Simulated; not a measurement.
# Atomic calculation for Ts⁺

System: Ts⁺ (Z = 117, 116 electrons) in the configuration [Rn] 5f14 6d10 7s1 7p5 (high spin).
Method: scalar-relativistic Kohn-Sham, PBE, spin-polarised, spherical densities, finite nucleus (the in-house radial solver).

## The input
```
Z 117
configuration [Rn] 5f14 6d10 7s1 7p5
relativity scalar-relativistic
functional pbe,pbe
spin polarised
nucleus finite rms 6.1289 fm
c 137.035999084
```

Energies in input and log are in hartree, lengths in bohr (the nuclear radius in fm).

## Output
```
1s      1   1.0000       -7985.17095029
2s      1   1.0000       -1664.18786644
2p      1   3.0000       -1206.57670415
3s      1   1.0000        -451.60179255
3p      1   3.0000        -330.31859024
3d      1   5.0000        -263.59293156
4s      1   1.0000        -132.63427544
4p      1   3.0000         -93.48120468
4d      1   5.0000         -68.15452009
4f      1   7.0000         -45.54971522
5s      1   1.0000         -36.59506119
5p      1   3.0000         -23.41128044
5d      1   5.0000         -14.01738497
5f      1   7.0000          -5.54666016
6s      1   1.0000          -7.96738426
6p      1   3.0000          -4.18158242
6d      1   5.0000          -1.53380002
7s      1   1.0000          -1.27281364
7p      1   3.0000          -0.54176006
1s      2   1.0000       -7985.16890943
2s      2   1.0000       -1664.18686033
2p      2   3.0000       -1206.57570684
3s      2   1.0000        -451.60077654
3p      2   3.0000        -330.31760483
3d      2   5.0000        -263.59199882
4s      2   1.0000        -132.63294937
4p      2   3.0000         -93.47972402
4d      2   5.0000         -68.15293046
4f      2   7.0000         -45.54821461
5s      2   1.0000         -36.59286706
5p      2   3.0000         -23.40896567
5d      2   5.0000         -14.01437829
5f      2   7.0000          -5.54295115
6s      2   1.0000          -7.96237782
6p      2   3.0000          -4.17391676
6d      2   5.0000          -1.51275832
7s      2   0.0000          -1.23109064
7p      2   2.0000          -0.50356701
Etot -52887.59930602269
Ekin 73093.81577731244
Encl -143658.9084590856
Eh 18420.60466446187
Exc -743.1112887114037
err 1.8292809791724636e-08
it 14
```

## Orbitals

```tsv
orbital	occupation	energy (eV)	⟨r⟩ (bohr)	outer maximum (bohr)
1s up	1	−217287.6	0.008966	0.00462
1s down	1	−217287.5	0.008966	0.00462
2s up	1	−45284.9	0.03774	0.0313
2s down	1	−45284.8	0.03774	0.0313
2p up	3	−32832.6	0.03921	0.0300
2p down	3	−32832.6	0.03921	0.0300
3s up	1	−12288.7	0.09922	0.0915
3s down	1	−12288.7	0.09922	0.0915
3p up	3	−8988.4	0.1105	0.102
3p down	3	−8988.4	0.1105	0.102
3d up	5	−7172.7	0.1026	0.0848
3d down	5	−7172.7	0.1026	0.0848
4s up	1	−3609.2	0.2115	0.203
4s down	1	−3609.1	0.2115	0.203
4p up	3	−2543.8	0.2416	0.232
4p down	3	−2543.7	0.2416	0.232
4d up	5	−1854.6	0.2499	0.235
4d down	5	−1854.5	0.2499	0.235
4f up	7	−1239.5	0.2361	0.197
4f down	7	−1239.4	0.2361	0.197
5s up	1	−995.802	0.4142	0.403
5s down	1	−995.743	0.4142	0.403
5p up	3	−637.053	0.4853	0.468
5p down	3	−636.990	0.4853	0.468
5d up	5	−381.432	0.5439	0.514
5d down	5	−381.351	0.5439	0.514
6s up	1	−216.804	0.8215	0.783
6s down	1	−216.667	0.8213	0.783
5f up	7	−150.932	0.6250	0.555
5f down	7	−150.831	0.6249	0.555
6p up	3	−113.787	1.024	0.954
6p down	3	−113.578	1.022	0.954
6d up	5	−41.737	1.342	1.18
6d down	5	−41.164	1.334	1.17
7s up	1	−34.635	1.838	1.66
7s down	0	−33.500	1.835	1.66
7p up	3	−14.742	2.607	2.28
7p down	2	−13.703	2.650	2.29
```

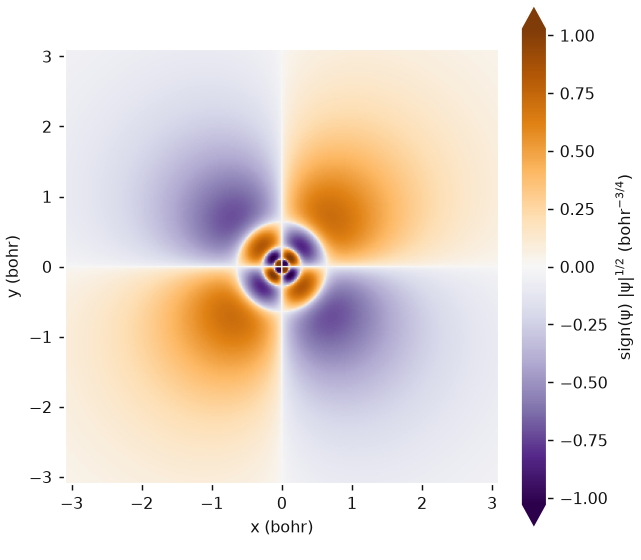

Fig. 1: The 6d(xy) orbital of up spin. The radial function comes from the spherical calculation and is multiplied by a real spherical harmonic; the overall sign is chosen so that the largest lobe of P(r) is positive; at the scalar-relativistic level it is the large component. In the xy plane through the nucleus, the colour gives the signed square root of ψ. It has the nodal planes xz and yz and 3 radial nodes, at r = 0.112, 0.281 and 0.645 bohr. The outermost maximum of P² lies at 1.18 bohr, ⟨r⟩ = 1.34 bohr, 90 % of the charge lies within 1.95 bohr, and the eigenvalue is −41.7 eV, with 5 electrons in the shell for this spin.

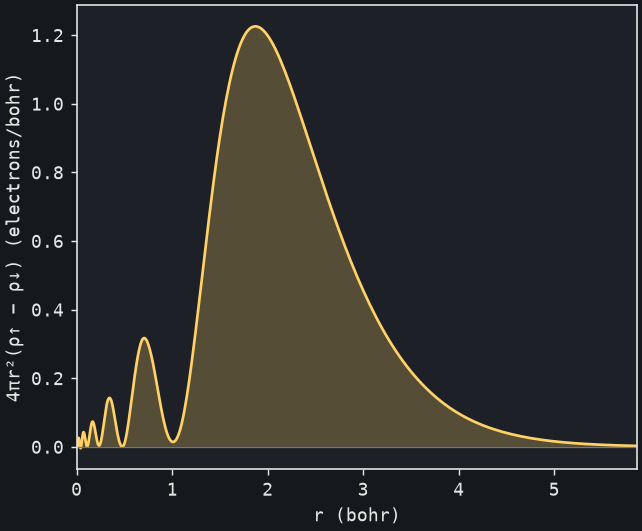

Fig. 2: The radial spin density. The curve integrates to 2 unpaired electrons, held by 7s (+1) and 7p (+1). Its largest value, 1.23 electrons/bohr, lies near r = 1.9 bohr. Regions of the opposite sign are negligible.

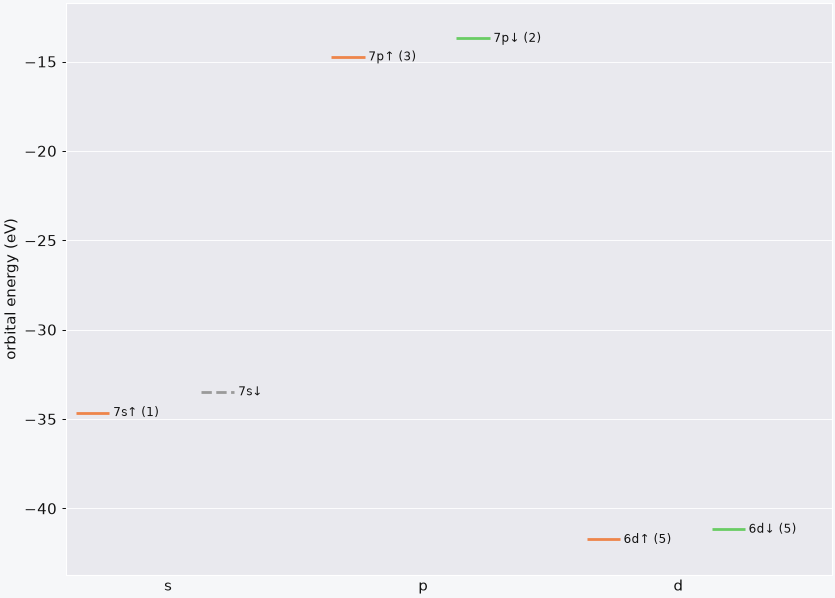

Fig. 3: The outer levels are drawn by angular momentum (occupations in brackets, up spins at the left of each column and down spins at the right, empty levels dashed). The highest occupied level is 7p down at −13.7 eV. From the top down the occupied levels run 7p down (−13.7 eV), 7p up (−14.7 eV), 7s up (−34.6 eV), 6d down (−41.2 eV), 6d up (−41.7 eV). The lowest empty level drawn is 7s down at −33.5 eV, below the highest occupied one, so this filling isn't the aufbau one. The largest exchange splitting (down less up) among the shells drawn in both spins is that of 7s, 1.14 eV. The order isn't aufbau: the empty 7s down level lies under the highest occupied one.

## Results in brief

- outcome: converged
- total energy: −52887.5993 hartree
- kinetic energy: 73093.8158 hartree
- electron–nucleus energy: −143658.9085 hartree
- Hartree energy: 18420.6047 hartree
- exchange–correlation energy: −743.111289 hartree
- radius at density 0.001 e/bohr³: 4.54 bohr
- SCF iterations: 14
- hardware: 1 CPU thread, shared host

Cost: the run behind this took 0.48 s (wall time) on one thread (processor not recorded).
